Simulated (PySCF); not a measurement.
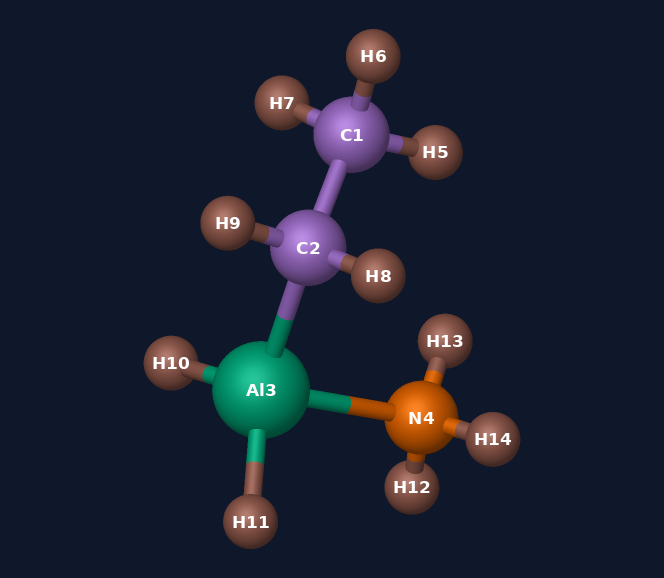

Every bond is drawn as one stick. The computed structure is the end point of a PBE0-D3(BJ)/def2-SVP optimisation. No frequency run is at hand to confirm it as a minimum. Computed with PBE0/STO-3G (PySCF 2.14.0).

List the Mayer bond orders of C1–C2, C1–H5, C1–H6, C1–H7, C2–Al3, C2–H8, C2–H9, Al3–N4, Al3–H10, Al3–H11, N4–H12, N4–H13, N4–H14.

```json
{"bond": "C1–C2", "Mayer order": "1.01", "length (Å)": "1.529"}
{"bond": "C1–H5", "Mayer order": "0.98", "length (Å)": "1.106"}
{"bond": "C1–H6", "Mayer order": "0.97", "length (Å)": "1.104"}
{"bond": "C1–H7", "Mayer order": "0.98", "length (Å)": "1.103"}
{"bond": "C2–Al3", "Mayer order": "0.80", "length (Å)": "1.988"}
{"bond": "C2–H8", "Mayer order": "0.97", "length (Å)": "1.107"}
{"bond": "C2–H9", "Mayer order": "0.97", "length (Å)": "1.106"}
{"bond": "Al3–N4", "Mayer order": "0.36", "length (Å)": "2.076"}
{"bond": "Al3–H10", "Mayer order": "0.86", "length (Å)": "1.612"}
{"bond": "Al3–H11", "Mayer order": "0.86", "length (Å)": "1.611"}
{"bond": "N4–H12", "Mayer order": "0.93", "length (Å)": "1.021"}
{"bond": "N4–H13", "Mayer order": "0.92", "length (Å)": "1.021"}
{"bond": "N4–H14", "Mayer order": "0.93", "length (Å)": "1.021"}
```

Time and hardware: the PBE0/STO-3G NMR shielding run behind this (14 atoms in its input) needed 4.4 s of wall time on one thread of Arm Neoverse N1, with a peak memory of 0.54 GiB. The host was shared with other jobs, which can slow a run.
